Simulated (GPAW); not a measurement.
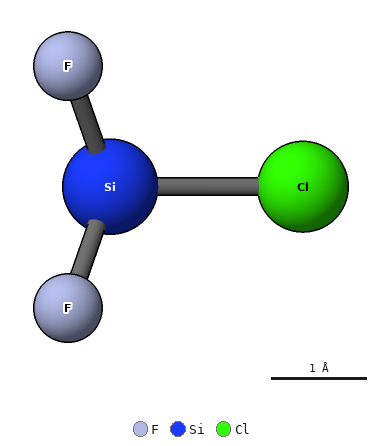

Fig. 1: The structure as given in the input (ball-and-stick view, seen at a tilt). Bond lengths as drawn: Cl–Si 2.04 Å and F–Si 1.58 Å.

# Molecular dynamics of SiClF$_{2}$ (part 1 of 2)

The run: molecular dynamics of SiClF$_{2}$, multiplicity 2, SMILES F[Si](F)Cl. Method and program: LDA (PW92)/dz(dzp), UKS, scalar-relativistic datasets (GPAW 26.7.0).

The geometry comes from this level: PBE0-D4/def2-TZVP.

Input file (calc.py)
```python
import numpy as np
from ase import units
from ase.io.zmatrix import parse_zmatrix
from ase.md.nvtberendsen import NVTBerendsen
from ase.md.velocitydistribution import MaxwellBoltzmannDistribution, Stationary, ZeroRotation
from gpaw import GPAW
from gpaw.utilities.adjust_cell import adjust_cell

atoms = parse_zmatrix("""
F
Si 1 1.58477
F 2 1.584644 1 106.956
Cl 2 2.035544 3 108.93432 1 -117.58997
""")
adjust_cell(atoms, 4.5, h=0.22)
atoms.set_initial_magnetic_moments([1.0, 0.0, 0.0, 0.0])

calc = GPAW(mode="lcao",
            maxiter=100,
            occupations={"name": "fermi-dirac", "width": 0.0, "fixmagmom": True},
            basis="dz(dzp)",
            h=0.22,
            symmetry="off",
            xc="LDA",
            txt="ClF2Si.txt")
atoms.calc = calc

rng = np.random.default_rng(426)
MaxwellBoltzmannDistribution(atoms, temperature_K=100, rng=rng)
Stationary(atoms)
ZeroRotation(atoms)
dyn = NVTBerendsen(atoms, timestep=1.0 * units.fs, temperature_K=100, taut=50 * units.fs, trajectory="md.traj", logfile="-")
dyn.run(50)
```

Run as:
```bash
python calc.py
```

What the program printed
```
DeprecationWarning: Use thermalize_momenta
Time[ps]      Etot[eV]     Epot[eV]     Ekin[eV]    T[K]
0.0000         -13.3338     -13.3538       0.0200    38.7
0.0010         -13.3332     -13.3750       0.0417    80.7
0.0020         -13.3332     -13.4186       0.0854   165.1
0.0030         -13.3340     -13.4797       0.1457   281.8
0.0040         -13.3360     -13.5525       0.2165   418.7
0.0050         -13.3394     -13.6303       0.2909   562.7
0.0060         -13.3441     -13.7064       0.3622   700.6
0.0070         -13.3503     -13.7753       0.4250   822.0
0.0080         -13.3576     -13.8328       0.4752   919.1
0.0090         -13.3657     -13.8757       0.5100   986.4
0.0100         -13.3744     -13.9031       0.5287  1022.6
0.0110         -13.3834     -13.9153       0.5319  1028.7
0.0120         -13.3923     -13.9132       0.5209  1007.4
0.0130         -13.4012     -13.8997       0.4985   964.2
0.0140         -13.4096     -13.8771       0.4675   904.2
0.0150         -13.4174     -13.8477       0.4303   832.3
0.0160         -13.4245     -13.8141       0.3896   753.5
0.0170         -13.4310     -13.7786       0.3476   672.4
0.0180         -13.4367     -13.7434       0.3068   593.3
0.0190         -13.4416     -13.7101       0.2684   519.2
0.0200         -13.4458     -13.6796       0.2338   452.1
0.0210         -13.4493     -13.6531       0.2037   394.1
0.0220         -13.4523     -13.6314       0.1792   346.5
0.0230         -13.4548     -13.6152       0.1605   310.3
0.0240         -13.4569     -13.6048       0.1479   286.0
0.0250         -13.4588     -13.6002       0.1414   273.5
0.0260         -13.4606     -13.6015       0.1409   272.5
0.0270         -13.4624     -13.6082       0.1458   282.0
0.0280         -13.4643     -13.6197       0.1554   300.5
0.0290         -13.4664     -13.6351       0.1686   326.1
0.0300         -13.4688     -13.6532       0.1844   356.6
0.0310         -13.4714     -13.6730       0.2016   389.9
0.0320         -13.4745     -13.6936       0.2191   423.7
0.0330         -13.4779     -13.7135       0.2356   455.6
0.0340         -13.4817     -13.7312       0.2495   482.5
0.0350         -13.4857     -13.7452       0.2595   501.9
0.0360         -13.4899     -13.7547       0.2648   512.1
0.0370         -13.4943     -13.7590       0.2647   512.0
0.0380         -13.4988     -13.7572       0.2585   499.9
0.0390         -13.5030     -13.7489       0.2460   475.7
0.0400         -13.5069     -13.7349       0.2280   441.0
0.0410         -13.5105     -13.7164       0.2059   398.2
0.0420         -13.5137     -13.6950       0.1813   350.6
0.0430         -13.5162     -13.6726       0.1564   302.5
0.0440         -13.5182     -13.6523       0.1340   259.2
0.0450         -13.5198     -13.6369       0.1171   226.5
0.0460         -13.5211     -13.6292       0.1081   209.1
0.0470         -13.5222     -13.6310       0.1088   210.4
0.0480         -13.5234     -13.6433       0.1199   231.9
0.0490         -13.5249     -13.6660       0.1411   273.0
0.0500         -13.5268     -13.6978       0.1710   330.7
```

Trajectory as extended XYZ (Å, eV, eV/Å), 51 frames, from step=0 to step=50
```
4
Properties=species:S:1:pos:R:3:forces:R:3 step=0 time_fs=0.0 energy=-13.35380 temperature=38.7
F     4.5974    5.4080    4.8668   -4.1504  -0.0225   0.2060
Si    6.1822    5.4080    4.8668    2.0790  -2.8684  -2.2183
F     6.6444    6.9238    4.8668    1.3935   3.9348   0.2043
Cl    6.8426    4.5162    6.5732    0.8319  -1.1390   2.1726
4
Properties=species:S:1:pos:R:3:forces:R:3 step=1 time_fs=1.0 energy=-13.37499 temperature=80.7
F     4.5973    5.4080    4.8662   -4.1928  -0.0198   0.2051
Si    6.1811    5.4073    4.8664    2.2028  -2.6907  -2.1739
F     6.6450    6.9276    4.8653    1.3351   3.7160   0.1930
Cl    6.8431    4.5147    6.5746    0.8165  -1.1109   2.1268
4
Properties=species:S:1:pos:R:3:forces:R:3 step=2 time_fs=2.0 energy=-13.41856 temperature=165.1
F     4.5951    5.4081    4.8658   -4.1171  -0.0161   0.2044
Si    6.1807    5.4056    4.8652    2.2334  -2.4169  -2.1151
F     6.6464    6.9334    4.8638    1.2421   3.3696   0.1968
Cl    6.8440    4.5130    6.5766    0.7946  -1.0729   2.0670
4
Properties=species:S:1:pos:R:3:forces:R:3 step=3 time_fs=3.0 energy=-13.47968 temperature=281.8
F     4.5908    5.4081    4.8654   -3.9233  -0.0064   0.2026
Si    6.1810    5.4031    4.8633    2.1697  -2.0688  -2.0411
F     6.6483    6.9408    4.8625    1.1170   2.9444   0.2120
Cl    6.8450    4.5110    6.5790    0.7661  -1.0259   1.9945
4
Properties=species:S:1:pos:R:3:forces:R:3 step=4 time_fs=4.0 energy=-13.55246 temperature=418.7
F     4.5844    5.4081    4.8650   -3.6190   0.0021   0.2015
Si    6.1821    5.4000    4.8607    2.0176  -1.6729  -1.9536
F     6.6508    6.9497    4.8612    0.9785   2.5078   0.1936
Cl    6.8462    4.5087    6.5820    0.7309  -0.9718   1.9105
4
Properties=species:S:1:pos:R:3:forces:R:3 step=5 time_fs=5.0 energy=-13.63033 temperature=562.7
F     4.5763    5.4081    4.8647   -3.2340  -0.0022   0.2091
Si    6.1838    5.3963    4.8574    1.7894  -1.2473  -1.8492
F     6.6538    6.9599    4.8599    0.8313   2.0083   0.1410
Cl    6.8476    4.5062    6.5855    0.6884  -0.9174   1.8105
4
Properties=species:S:1:pos:R:3:forces:R:3 step=6 time_fs=6.0 energy=-13.70638 temperature=700.6
F     4.5666    5.4082    4.8645   -2.7859  -0.0246   0.2158
Si    6.1862    5.3922    4.8534    1.5024  -0.8140  -1.7290
F     6.6571    6.9709    4.8587    0.6728   1.4717   0.0996
Cl    6.8491    4.5034    6.5894    0.6430  -0.8660   1.6978
4
Properties=species:S:1:pos:R:3:forces:R:3 step=7 time_fs=7.0 energy=-13.77528 temperature=822.0
F     4.5556    5.4083    4.8643   -2.2854  -0.0366   0.2049
Si    6.1890    5.3879    4.8489    1.1764  -0.3916  -1.5933
F     6.6607    6.9827    4.8575    0.5244   0.9949   0.0779
Cl    6.8508    4.5005    6.5937    0.5971  -0.8145   1.5739
4
Properties=species:S:1:pos:R:3:forces:R:3 step=8 time_fs=8.0 energy=-13.83278 temperature=919.1
F     4.5435    5.4084    4.8643   -1.7357  -0.0626   0.1810
Si    6.1922    5.3835    4.8438    0.8315   0.0060  -1.4424
F     6.6646    6.9949    4.8564    0.3618   0.5341   0.0767
Cl    6.8527    4.4974    6.5983    0.5504  -0.7602   1.4427
4
Properties=species:S:1:pos:R:3:forces:R:3 step=9 time_fs=9.0 energy=-13.87574 temperature=986.4
F     4.5307    5.4085    4.8642   -1.1824  -0.1050   0.1696
Si    6.1957    5.3792    4.8383    0.4858   0.3696  -1.2770
F     6.6686    7.0072    4.8552    0.2087   0.1053   0.0924
Cl    6.8547    4.4941    6.6033    0.5003  -0.6909   1.2925
4
Properties=species:S:1:pos:R:3:forces:R:3 step=10 time_fs=10.0 energy=-13.90311 temperature=1022.6
F     4.5173    5.4086    4.8643   -0.6333  -0.1012   0.1676
Si    6.1993    5.3751    4.8324    0.1565   0.6947  -1.0999
F     6.6727    7.0196    4.8541    0.0996  -0.2371   0.0553
Cl    6.8568    4.4907    6.6086    0.4451  -0.6097   1.1352
4
Properties=species:S:1:pos:R:3:forces:R:3 step=11 time_fs=11.0 energy=-13.91527 temperature=1028.7
F     4.5038    5.4086    4.8644   -0.0934  -0.1144   0.1515
Si    6.2029    5.3712    4.8261   -0.1482   0.9799  -0.9137
F     6.6768    7.0318    4.8530   -0.0226  -0.5317   0.0687
Cl    6.8590    4.4872    6.6142    0.3804  -0.5265   0.9704
4
Properties=species:S:1:pos:R:3:forces:R:3 step=12 time_fs=12.0 energy=-13.91320 temperature=1007.4
F     4.4903    5.4087    4.8645    0.3896  -0.1497   0.1231
Si    6.2064    5.3678    4.8195   -0.4222   1.2247  -0.7195
F     6.6808    7.0436    4.8519   -0.1318  -0.7840   0.0688
Cl    6.8613    4.4836    6.6199    0.3155  -0.4603   0.8173
4
Properties=species:S:1:pos:R:3:forces:R:3 step=13 time_fs=13.0 energy=-13.89974 temperature=964.2
F     4.4771    5.4086    4.8646    0.7976  -0.1390   0.1040
Si    6.2098    5.3648    4.8128   -0.6626   1.4303  -0.5200
F     6.6847    7.0549    4.8508   -0.2010  -0.9883   0.0064
Cl    6.8636    4.4799    6.6258    0.2517  -0.3997   0.6690
4
Properties=species:S:1:pos:R:3:forces:R:3 step=14 time_fs=14.0 energy=-13.87707 temperature=904.2
F     4.4644    5.4085    4.8648    1.1535  -0.1398   0.0956
Si    6.2128    5.3624    4.8058   -0.8701   1.5997  -0.3171
F     6.6885    7.0656    4.8496   -0.2616  -1.1797  -0.0313
Cl    6.8660    4.4761    6.6317    0.2011  -0.3262   0.5036
4
Properties=species:S:1:pos:R:3:forces:R:3 step=15 time_fs=15.0 energy=-13.84774 temperature=832.3
F     4.4524    5.4084    4.8650    1.4341  -0.1483   0.0802
Si    6.2155    5.3605    4.7989   -1.0446   1.7367  -0.1184
F     6.6920    7.0757    4.8485   -0.3186  -1.3344  -0.0620
Cl    6.8684    4.4723    6.6378    0.1481  -0.2448   0.3305
4
Properties=species:S:1:pos:R:3:forces:R:3 step=16 time_fs=16.0 energy=-13.81412 temperature=753.5
F     4.4412    5.4082    4.8652    1.6584  -0.1361   0.0439
Si    6.2178    5.3592    4.7919   -1.1874   1.8426   0.0739
F     6.6954    7.0850    4.8473   -0.3708  -1.4892  -0.0923
Cl    6.8707    4.4684    6.6439    0.0988  -0.1674   0.1670
4
Properties=species:S:1:pos:R:3:forces:R:3 step=17 time_fs=17.0 energy=-13.77865 temperature=672.4
F     4.4309    5.4079    4.8654    1.8357  -0.1437   0.0167
Si    6.2197    5.3586    4.7850   -1.3007   1.9186   0.2595
F     6.6985    7.0934    4.8460   -0.4265  -1.5903  -0.1078
Cl    6.8731    4.4646    6.6499    0.0599  -0.1047   0.0189
4
Properties=species:S:1:pos:R:3:forces:R:3 step=18 time_fs=18.0 energy=-13.74343 temperature=593.3
F     4.4216    5.4075    4.8655    1.9670  -0.1541  -0.0033
Si    6.2211    5.3586    4.7782   -1.3882   1.9669   0.4369
F     6.7013    7.1010    4.8447   -0.4588  -1.6670  -0.1220
Cl    6.8755    4.4607    6.6559    0.0185  -0.0401  -0.1199
4
Properties=species:S:1:pos:R:3:forces:R:3 step=19 time_fs=19.0 energy=-13.71009 temperature=519.2
F     4.4133    5.4070    4.8657    2.0574  -0.1357  -0.0176
Si    6.2220    5.3593    4.7716   -1.4522   1.9894   0.6061
F     6.7038    7.1076    4.8433   -0.4991  -1.7746  -0.1339
Cl    6.8778    4.4568    6.6618   -0.0212   0.0099  -0.2470
4
Properties=species:S:1:pos:R:3:forces:R:3 step=20 time_fs=20.0 energy=-13.67957 temperature=452.1
F     4.4062    5.4065    4.8658    2.1316  -0.1118  -0.0247
Si    6.2224    5.3606    4.7653   -1.4965   1.9901   0.7660
F     6.7061    7.1133    4.8418   -0.5343  -1.8772  -0.1548
Cl    6.8802    4.4530    6.6676   -0.0643   0.0618  -0.3714
4
Properties=species:S:1:pos:R:3:forces:R:3 step=21 time_fs=21.0 energy=-13.65306 temperature=394.1
F     4.4001    5.4059    4.8659    2.1859  -0.0875  -0.0339
Si    6.2223    5.3627    4.7592   -1.5230   1.9709   0.9116
F     6.7081    7.1180    4.8402   -0.5593  -1.9381  -0.1833
Cl    6.8824    4.4492    6.6732   -0.1007   0.1153  -0.4944
4
Properties=species:S:1:pos:R:3:forces:R:3 step=22 time_fs=22.0 energy=-13.63143 temperature=346.5
F     4.3952    5.4053    4.8659    2.2185  -0.0834  -0.0508
Si    6.2216    5.3653    4.7535   -1.5309   1.9308   1.0475
F     6.7098    7.1216    4.8385   -0.5718  -1.9652  -0.2169
Cl    6.8847    4.4455    6.6786   -0.1383   0.1742  -0.6227
4
Properties=species:S:1:pos:R:3:forces:R:3 step=23 time_fs=23.0 energy=-13.61522 temperature=310.3
F     4.3915    5.4046    4.8659    2.2332  -0.0793  -0.0660
Si    6.2204    5.3687    4.7482   -1.5216   1.8700   1.1736
F     6.7111    7.1243    4.8367   -0.5812  -1.9645  -0.2458
Cl    6.8868    4.4418    6.6838   -0.1743   0.2312  -0.7412
4
Properties=species:S:1:pos:R:3:forces:R:3 step=24 time_fs=24.0 energy=-13.60478 temperature=286.0
F     4.3890    5.4038    4.8658    2.2336  -0.0713  -0.0778
Si    6.2188    5.3726    4.7433   -1.4972   1.7893   1.2895
F     6.7122    7.1259    4.8347   -0.5896  -1.9458  -0.2719
Cl    6.8890    4.4383    6.6887   -0.2008   0.2765  -0.8352
4
Properties=species:S:1:pos:R:3:forces:R:3 step=25 time_fs=25.0 energy=-13.60024 temperature=273.5
F     4.3876    5.4031    4.8657    2.2183  -0.0579  -0.0862
Si    6.2166    5.3771    4.7389   -1.4617   1.6943   1.3858
F     6.7130    7.1265    4.8327   -0.5954  -1.9134  -0.2955
Cl    6.8910    4.4348    6.6934   -0.2282   0.3217  -0.9115
```

The GPAW run behind this (4 atoms in its input) took 2 min (wall time) on one thread of Arm Neoverse V2. The host was shared, so the time is rough.
